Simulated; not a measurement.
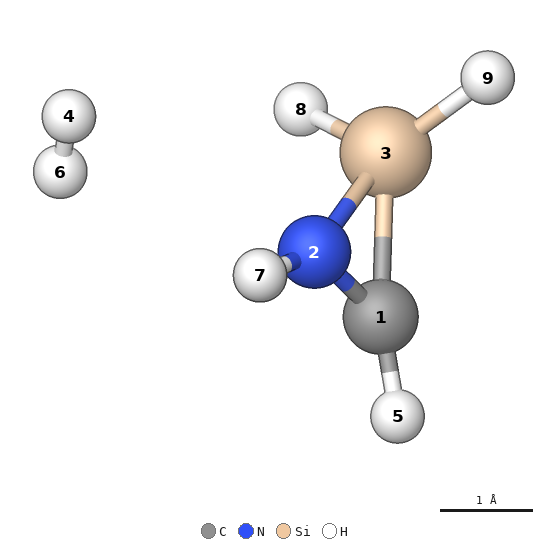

The atoms are numbered. State: charge +1, singlet. The computed structure is the end point of a PBE-D4/def2-SVP optimisation. No frequency run is at hand to confirm it as a minimum.

Estimate the angles N2–C1–Si3, N2–C1–H5, Si3–C1–H5, C1–N2–Si3, C1–N2–H7, Si3–N2–H7, C1–Si3–N2, C1–Si3–H8, C1–Si3–H9, N2–Si3–H8, N2–Si3–H9.

| angle | degrees |
| --- | --- |
| N2–C1–Si3 | 68.7 |
| N2–C1–H5 | 130.3 |
| Si3–C1–H5 | 161.0 |
| C1–N2–Si3 | 70.5 |
| C1–N2–H7 | 131.9 |
| Si3–N2–H7 | 157.6 |
| C1–Si3–N2 | 40.8 |
| C1–Si3–H8 | 117.9 |
| C1–Si3–H9 | 117.9 |
| N2–Si3–H8 | 114.1 |
| N2–Si3–H9 | 113.8 |

Timing: the calculation behind this (9 atoms in its input) took 12 s of wall time on 2 threads of AMD EPYC 9R45. The host was shared with other jobs. The program was a development build.
